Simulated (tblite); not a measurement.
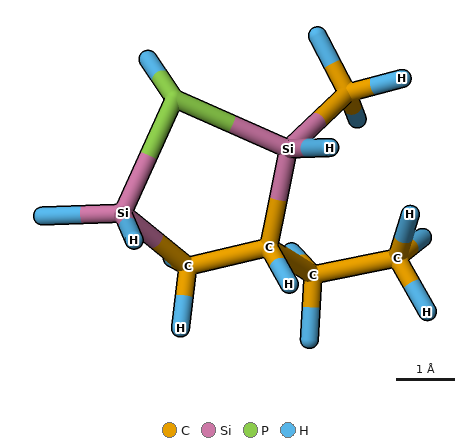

Fig. 1: The structure as given in the input (stick view, seen at a tilt).

**Run report: C5H15PSi2, geometry relaxation (part 1 of 2)**

- system: C5H15PSi2
- method: GFN2-xTB geometry optimisation, gas phase (tblite 0.8.0)

It belongs to a series of runs on one base structure; here: constitutional isomer.

What the program printed:
```
step      E/eV     max force
  0    -660.69986    3.183
  1    -661.18037    1.342
  2    -661.33096    0.958
  3    -661.42972    0.928
  4    -661.53276    0.802
  5    -661.60128    0.518
  6    -661.63030    0.392
  7    -661.65291    0.380
  8    -661.66894    0.333
  9    -661.68560    0.348
 10    -661.69877    0.254
 11    -661.70746    0.218
 12    -661.71410    0.199
 13    -661.72037    0.160
 14    -661.72567    0.189
 15    -661.73038    0.180
 16    -661.73579    0.176
 17    -661.74296    0.220
 18    -661.75131    0.220
 19    -661.75857    0.193
 20    -661.76335    0.161
 21    -661.76699    0.165
 22    -661.77096    0.194
 23    -661.77502    0.155
 24    -661.77843    0.126
 25    -661.78111    0.121
 26    -661.78370    0.145
 27    -661.78683    0.158
 28    -661.79041    0.145
 29    -661.79392    0.142
 30    -661.79713    0.127
 31    -661.80043    0.184
 32    -661.80406    0.172
 33    -661.80764    0.149
 34    -661.81093    0.132
 35    -661.81419    0.135
 36    -661.81773    0.180
 37    -661.82142    0.149
 38    -661.82496    0.129
 39    -661.82843    0.129
 40    -661.83236    0.171
 41    -661.83694    0.186
 42    -661.84111    0.129
 43    -661.84344    0.141
 44    -661.84369    0.236
 45    -661.84691    0.129
 46    -661.84891    0.116
 47    -661.85272    0.103
 48    -661.85555    0.112
 49    -661.85810    0.116
 50    -661.86025    0.110
 51    -661.86282    0.101
 52    -661.86549    0.098
 53    -661.86751    0.088
 54    -661.86884    0.063
 55    -661.87007    0.076
 56    -661.87152    0.094
 57    -661.87320    0.118
 58    -661.87387    0.172
 59    -661.87541    0.094
 60    -661.87612    0.073
 61    -661.87745    0.059
 62    -661.87831    0.081
 63    -661.87976    0.082
 64    -661.88089    0.063
 65    -661.88219    0.066
 66    -661.88357    0.072
 67    -661.88504    0.073
 68    -661.88621    0.065
 69    -661.88717    0.060
 70    -661.88812    0.068
 71    -661.88922    0.076
 72    -661.89053    0.083
 73    -661.89209    0.080
 74    -661.89384    0.081
 75    -661.89551    0.081
 76    -661.89651    0.115
 77    -661.89770    0.103
 78    -661.89869    0.072
 79    -661.90038    0.065
 80    -661.90110    0.064
 81    -661.90199    0.057
 82    -661.90261    0.061
 83    -661.90359    0.065
 84    -661.90475    0.090
 85    -661.90605    0.076
 86    -661.90715    0.089
 87    -661.90815    0.078
 88    -661.90928    0.075
 89    -661.91043    0.099
 90    -661.91170    0.091
 91    -661.91289    0.076
 92    -661.91445    0.071
 93    -661.91539    0.082
 94    -661.91763    0.084
 95    -661.91915    0.060
 96    -661.91993    0.080
 97    -661.92075    0.094
 98    -661.92137    0.063
 99    -661.92282    0.056
100    -661.92347    0.067
101    -661.92468    0.088
102    -661.92564    0.084
103    -661.92680    0.057
104    -661.92764    0.061
105    -661.92827    0.072
106    -661.92891    0.070
107    -661.92978    0.082
108    -661.93120    0.108
109    -661.93249    0.089
110    -661.93379    0.080
111    -661.93496    0.077
112    -661.93626    0.069
113    -661.93785    0.084
114    -661.93987    0.106
115    -661.94136    0.178
116    -661.94363    0.092
117    -661.94516    0.064
118    -661.94656    0.058
119    -661.94765    0.067
120    -661.94888    0.069
121    -661.94999    0.075
122    -661.95097    0.072
123    -661.95184    0.067
124    -661.95257    0.055
125    -661.95296    0.060
126    -661.95326    0.048
127    -661.95354    0.036
128    -661.95398    0.036
129    -661.95434    0.042
130    -661.95463    0.037
131    -661.95482    0.024
132    -661.95499    0.025
133    -661.95516    0.039
134    -661.95532    0.039
135    -661.95547    0.025
136    -661.95558    0.021
137    -661.95566    0.019
138    -661.95572    0.015
139    -661.95579    0.018
140    -661.95587    0.024
141    -661.95598    0.027
142    -661.95610    0.023
143    -661.95622    0.022
144    -661.95633    0.022
145    -661.95643    0.026
146    -661.95650    0.023
147    -661.95657    0.020
148    -661.95662    0.016
149    -661.95667    0.017
150    -661.95672    0.015
151    -661.95675    0.013
152    -661.95678    0.010
153    -661.95681    0.010
```

Trajectory as extended XYZ (Å, eV, eV/Å), 10 of the 154 frames kept, from step=0 to step=153:
```
23
Properties=species:S:1:pos:R:3:forces:R:3 step=0 energy=-660.69986
C     2.0835    1.0143    0.7569    1.0660   1.1560   1.2770
C     1.6360   -0.0623   -0.1958    1.4450  -0.5040   0.2230
C     0.3367   -0.6844    0.2503    2.6760  -1.3580   1.0610
C    -0.0271   -1.7262   -0.7192    1.3100  -1.7850  -0.8460
Si   -1.7800   -2.2349   -0.6299   -1.6340  -0.5540   0.1550
P    -2.7374   -0.2590   -0.4040   -1.5860   0.7180  -0.6370
Si   -0.9340    0.5427    0.5909   -2.2230   1.1230   1.0200
C    -0.5849    2.3077    0.1537   -1.4380   1.8250  -0.0270
H     2.9005    0.6044    1.4103   -0.6710   0.5910  -0.4670
H     1.2783    1.3752    1.4473    0.8420  -0.3790  -0.6840
H     2.4949    1.9058    0.2165   -0.2750  -0.7520   0.5660
H     1.5939    0.3329   -1.2152   -0.1510  -0.2130   0.0800
H     2.4437   -0.8537   -0.1371   -0.7710   0.5910  -0.6310
H     0.5976   -1.2150    1.2081   -0.3590   0.4380  -0.4540
H     0.5978   -2.6183   -0.5087   -0.0150   0.2790  -0.4210
H     0.2150   -1.4035   -1.7286    0.0720   0.0340  -0.2290
H    -1.9796   -2.9543    0.6477   -0.1070   0.0940  -0.1900
H    -2.2668   -3.0103   -1.7578   -0.0090  -0.0720  -0.1180
H    -2.9067    0.3723   -1.7160    0.6540  -0.7040   1.1110
H    -1.2041    0.5163    2.0686   -0.0950  -0.0810  -0.3270
H    -1.5174    2.7026   -0.3619    1.2330  -0.2550   0.3870
H     0.2843    2.4803   -0.4688   -0.2020   0.1430   0.0950
H    -0.5289    2.8943    1.1028    0.2390  -0.3360  -0.9440
23
Properties=species:S:1:pos:R:3:forces:R:3 step=17 energy=-661.74296
C     2.2212    1.0245    0.8279   -0.0250  -0.0850  -0.0240
C     1.7170   -0.0428   -0.1556    0.0820   0.1180  -0.0120
C     0.4014   -0.7068    0.2640    0.0790   0.1230   0.0390
C    -0.0076   -1.7781   -0.7526   -0.0670   0.0110   0.0780
Si   -1.8541   -2.2497   -0.6003   -0.1770   0.0710   0.0270
P    -2.8929   -0.2804   -0.3133   -0.0020  -0.0950  -0.1520
Si   -1.0314    0.5565    0.6095   -0.0940   0.0720  -0.0120
C    -0.7063    2.3716    0.1091    0.0270  -0.0700  -0.0010
H     3.0000    0.6255    1.4774   -0.0640   0.0430  -0.0630
H     1.4077    1.3752    1.4601    0.1040  -0.0010  -0.0300
H     2.6236    1.8811    0.2830    0.0320  -0.1460   0.1620
H     1.5823    0.4161   -1.1392   -0.0530  -0.0270   0.0060
H     2.4862   -0.8135   -0.2706   -0.0510   0.0190  -0.0320
H     0.5772   -1.2131    1.2170    0.0240  -0.0260   0.0720
H     0.6068   -2.6670   -0.6146    0.1180  -0.0150  -0.0800
H     0.1888   -1.4067   -1.7632   -0.0340  -0.0330   0.0340
H    -2.1223   -3.0144    0.6283    0.0610  -0.0040  -0.1190
H    -2.3274   -2.9693   -1.7900    0.0360   0.0490   0.0820
H    -2.6411    0.1882   -1.5898    0.0010  -0.0270   0.0370
H    -1.3260    0.4999    2.0553    0.0530   0.0300   0.0360
H    -1.5475    2.8128   -0.4187    0.0050  -0.0820   0.0510
H     0.1720    2.4625   -0.5225   -0.0550   0.0370  -0.0030
H    -0.5326    2.9550    1.0089   -0.0040   0.0380  -0.0950
23
Properties=species:S:1:pos:R:3:forces:R:3 step=34 energy=-661.81093
C     2.3004    0.9297    0.8801    0.0380   0.0530   0.0140
C     1.6886    0.0049   -0.1672   -0.0170   0.0550   0.0600
C     0.4062   -0.6701    0.3257   -0.0540  -0.0360  -0.0630
C    -0.0172   -1.7287   -0.6956   -0.0330  -0.0830  -0.0970
Si   -1.8479   -2.2647   -0.5670   -0.0380   0.0060  -0.0030
P    -2.8803   -0.2910   -0.3294    0.0230  -0.0260   0.0090
Si   -1.0482    0.5732    0.6535   -0.0540   0.0090  -0.0170
C    -0.7855    2.3585    0.0359    0.0260  -0.0240  -0.0100
H     2.9643    0.3846    1.5464   -0.0620  -0.0260   0.0380
H     1.5211    1.3975    1.4771    0.0180  -0.0040   0.0010
H     2.8750    1.7200    0.4052    0.0940   0.0030  -0.0140
H     1.4557    0.5755   -1.0717    0.0360  -0.0320   0.0340
H     2.4207   -0.7610   -0.4488   -0.0620   0.0690   0.0150
H     0.6199   -1.1709    1.2767    0.0260   0.0020  -0.0440
H     0.6528   -2.5872   -0.6569    0.0510  -0.0420   0.0580
H     0.1138   -1.2942   -1.6902   -0.0150  -0.0120  -0.0870
H    -2.1025   -3.1218    0.5989    0.0130   0.0770  -0.0650
H    -2.2928   -2.9212   -1.8044    0.0480   0.0060   0.0860
H    -2.5356    0.1357   -1.6034   -0.0330  -0.0110   0.0920
H    -1.3064    0.5832    2.1054   -0.0190   0.0020   0.0050
H    -1.6851    2.7358   -0.4421    0.0120  -0.0180   0.0360
H     0.0248    2.4222   -0.6830    0.0010   0.0370  -0.0120
H    -0.5466    3.0170    0.8649    0.0030  -0.0060  -0.0350
23
Properties=species:S:1:pos:R:3:forces:R:3 step=51 energy=-661.86282
C     2.3413    0.8692    0.9488    0.0020  -0.0030  -0.0080
C     1.6765    0.0793   -0.1720    0.0390   0.0160   0.0100
C     0.3989   -0.6374    0.2756    0.0190   0.0150   0.0010
C     0.0040   -1.7128   -0.7453    0.0040  -0.0030   0.0000
Si   -1.8195   -2.2613   -0.5759   -0.0020  -0.0180   0.0100
P    -2.9135   -0.3377   -0.2465    0.0050   0.0010  -0.0010
Si   -1.0633    0.5767    0.6527   -0.0540   0.0060  -0.0390
C    -0.8339    2.3423   -0.0214   -0.0070  -0.0020  -0.0170
H     2.7429    0.1917    1.6994   -0.0390   0.0150   0.0300
H     1.6362    1.5414    1.4338   -0.0120  -0.0460  -0.0500
H     3.1634    1.4624    0.5535    0.0140  -0.0070   0.0120
H     1.4476    0.7472   -1.0050   -0.0110   0.0170  -0.0100
H     2.3940   -0.6544   -0.5504   -0.0010  -0.0560   0.0340
H     0.6131   -1.1442    1.2223    0.0510  -0.0510  -0.0120
H     0.6774   -2.5674   -0.6635    0.0190  -0.0120   0.0410
H     0.1471   -1.3256   -1.7584   -0.0240   0.0950   0.0230
H    -2.0304   -3.0840    0.6209    0.0190   0.0000  -0.0390
H    -2.2423   -2.9811   -1.7808   -0.0270   0.0360   0.0280
H    -2.6720    0.1682   -1.5112   -0.0140  -0.0510   0.0210
H    -1.2861    0.6450    2.1075    0.0180  -0.0380   0.0170
H    -1.7753    2.7119   -0.4153    0.0050   0.0350  -0.0080
H    -0.0989    2.3754   -0.8189   -0.0200   0.0660  -0.0200
H    -0.5119    3.0223    0.7602    0.0190  -0.0160  -0.0220
23
Properties=species:S:1:pos:R:3:forces:R:3 step=68 energy=-661.88621
C     2.3369    0.8483    0.9813    0.0340   0.0220   0.0510
C     1.7076    0.0647   -0.1620    0.0320   0.0280   0.0340
C     0.4065   -0.6251    0.2554    0.0270   0.0010   0.0050
C     0.0141   -1.6858   -0.7787   -0.0250   0.0250   0.0010
Si   -1.7928   -2.2685   -0.5579   -0.0340   0.0070  -0.0110
P    -2.9196   -0.3765   -0.1698   -0.0100  -0.0040  -0.0380
Si   -1.0536    0.5980    0.6175    0.0270  -0.0490   0.0060
C    -0.8509    2.3662   -0.0644   -0.0070  -0.0070   0.0130
H     2.5799    0.1808    1.8067   -0.0010   0.0150  -0.0260
H     1.6562    1.6098    1.3567   -0.0030  -0.0220  -0.0500
H     3.2550    1.3350    0.6552   -0.0360  -0.0160   0.0030
H     1.5177    0.7319   -1.0064    0.0130  -0.0020   0.0110
H     2.4230   -0.6902   -0.5050   -0.0210  -0.0010   0.0310
H     0.5992   -1.1436    1.2014    0.0140  -0.0330  -0.0100
H     0.7082   -2.5282   -0.7297   -0.0140   0.0390  -0.0090
H     0.1233   -1.2533   -1.7773   -0.0240  -0.0180  -0.0200
H    -1.9395   -3.1268    0.6208    0.0120  -0.0140  -0.0200
H    -2.2900   -2.9313   -1.7641    0.0110  -0.0320  -0.0010
H    -2.7881    0.0895   -1.4647    0.0060   0.0120   0.0410
H    -1.2394    0.6313    2.0804    0.0130   0.0610   0.0050
H    -1.8180    2.7586   -0.3622   -0.0050   0.0180  -0.0060
H    -0.1900    2.4197   -0.9244   -0.0210  -0.0340   0.0020
H    -0.4506    3.0225    0.7011    0.0120   0.0040  -0.0130
```

The GFN2-xTB geometry optimisation behind this (23 atoms in its input) took 3.1 s of wall time on one thread of Arm Neoverse N1, with a peak memory of 0.18 GiB. The host was shared, so the time is rough.
